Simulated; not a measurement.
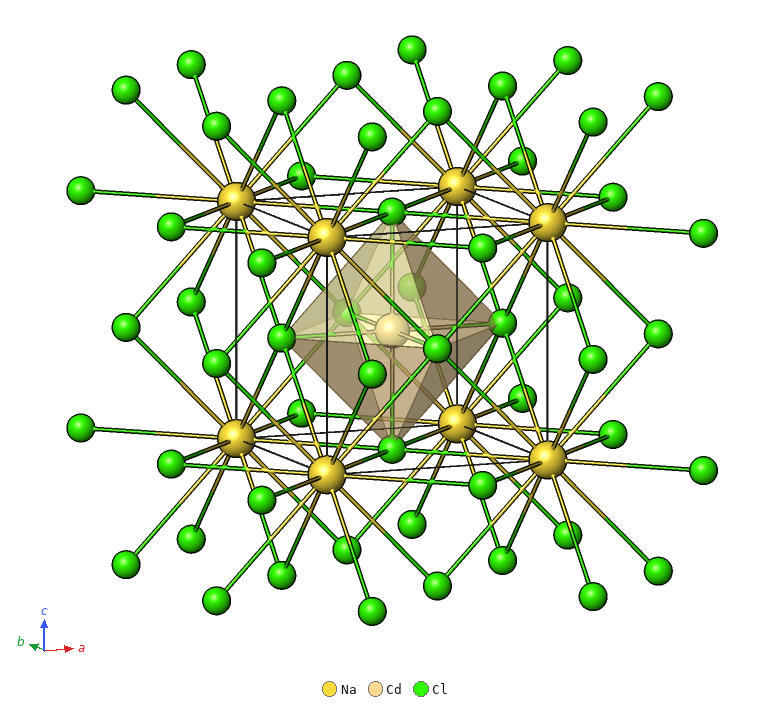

Polyhedral drawing of the structure, looking slightly off an axis. One unit cell is framed, with atoms on its boundary repeated. Some atoms of the next cells are drawn as well.

NaCdCl3, a = 5.141 Å, b = 5.141 Å, c = 5.182 Å, α = 90.00°, β = 90.00°, γ = 90.00°. Strictly the space group is P4/mmm (No. 123, within 0.01 Å). It is a distorted form of a primitive cubic structure, space group Pm-3m (No. 221) within 0.25 Å: cubic perovskite. The structure comes from a structure type filled with these elements by a generator (whether the compound takes this form wasn't checked). The cell was then strained or its atoms displaced on purpose. It went into a calculation with the program.

This one geometry was computed with an electronic-structure code (DFT, plane waves, PAW) at three levels of theory: HSE06, PBE and r2SCAN. It was relaxed with r2SCAN and then strained.

Q: How does the band gap change with the level of theory?

A: PBE: a gap of 1.89 eV, indirect; r2SCAN: a gap of 2.59 eV, indirect; HSE06: a gap of 3.26 eV, indirect.

Q: Collect the results in a table.

A:
| level | cutoff (eV) | k-mesh of the run's cell | gap (eV) | pressure (GPa) |
| --- | --- | --- | --- | --- |
| HSE06 | 420 | 4×4×4 | 3.26 | 0.6 |
| PBE | 420 | 6×6×6 | 1.89 | 1.2 |
| r2SCAN | 500 | 6×6×6 | 2.59 | 0.3 |

Gaps are taken on the k-mesh, the band path or extra points of each run.

Wall times with 5 atoms in the input: PBE single point, 5.4 s; r2SCAN single point, 14 s; HSE06 single point, 89 s. They ran on 2 threads (processor not recorded). Launch command: `dft run input.yaml --threads 2 --pin off --max-ram 2211MiB --backend cpu --events-out ev --progress --plain --runs-dir out`. This isn't a like-for-like benchmark. The program was a development build.
